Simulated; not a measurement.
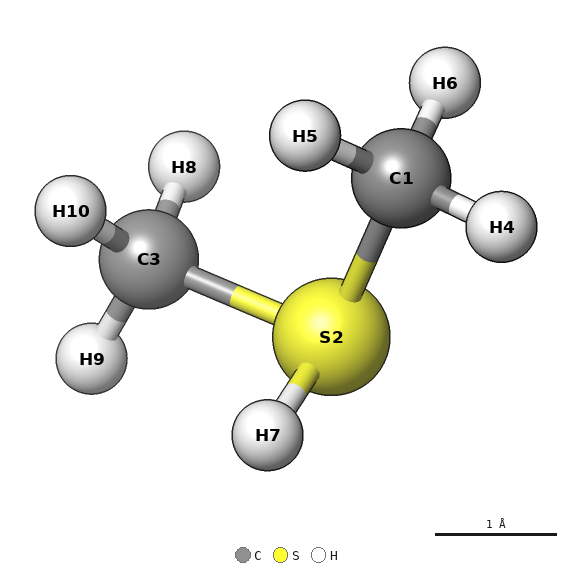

Atoms carry their numbers in the input. The species has charge +1 and is a spin singlet. The geometry was computed by an optimisation with PBE0-D4/def2-TZVP. No frequency run is at hand to confirm it as a minimum.

Give these bond angles: C1–S2–C3, C1–S2–H7, S2–C1–H6, S2–C1–H4, S2–C1–H5.

```json
{"angle": "C1–S2–C3", "degrees": "104.3"}
{"angle": "C1–S2–H7", "degrees": "99.1"}
{"angle": "S2–C1–H6", "degrees": "106.6"}
{"angle": "S2–C1–H4", "degrees": "107.0"}
{"angle": "S2–C1–H5", "degrees": "110.9"}
```

The PBE0-D4/def2-TZVP run behind this (10 atoms in its input) took 14 s of wall time on 2 threads of Arm Neoverse V2. The host was shared, so the time is rough. The program was a development build.
